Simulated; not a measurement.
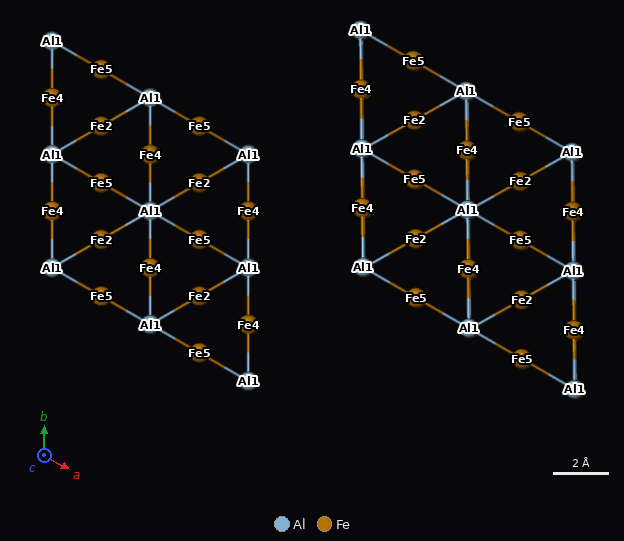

Two geometries of solid AlFe4 (a generated structure, set up in Im-3m) (coarse preliminary run), drawn at one scale. One is the start of a relaxation, the other its converged end. The picture is a ball-and-stick view of the cell of the calculation, repeated 2 × 2 × 1 with one cell outlined, seen along the c axis.

Level of theory: DFT PBE, scalar-relativistic, plane waves, PAW. (plane-wave cutoff 420 eV; k-point mesh 6 × 6 × 6; occupations gaussian; smearing width 0.1 eV; collinear spin; cell and atoms relaxed; force threshold 0.04 eV/Å; at most 70 steps)

Q: Which one is relaxed?

A: The right one is the relaxed one. The energy falls by 104 meV per atom in 5 accepted moves (7 points after the start). All forces vanish by symmetry, so only the cell relaxes. The pressure goes from 17.09 to −0.02 GPa. The SCF was repeated twice at an unchanged geometry on a basis and grid sized afresh for the cell, which shifted the energy by 3.5 meV per atom at most. The atoms keep their places relative to the cell (all moves are under 0.005 Å). The drawn cell changes as follows: a 4.444 → 4.789 Å (+7.8 %), b = c 4.444 → 4.637 Å (+4.3 %), α 109.5° → 108.8°, β 109.5° → 110.1°, γ 109.5° → 110.1°; the volume changes by +16.4 %. Among the contacts that change: Al–Fe 2.222 → 2.394 Å, Fe–Fe 2.566 → 2.699 Å, Al–Fe 2.222 → 2.319 Å. The space group (tolerance 0.01 Å) goes from Im-3m (No. 229) to R-3m (No. 166).

Run time: the PBE cell relaxation behind this (5 atoms in its input) took 95 s of wall time on one thread of Intel Xeon Platinum 8375C (Ice Lake), with a peak memory of 0.55 GiB. Launch command: `dft run input.yaml --threads 1 --pin off --max-ram 2560MiB --backend cpu --events-out ev --progress --plain --runs-dir out`. The host was shared with other jobs. The program was a development build.
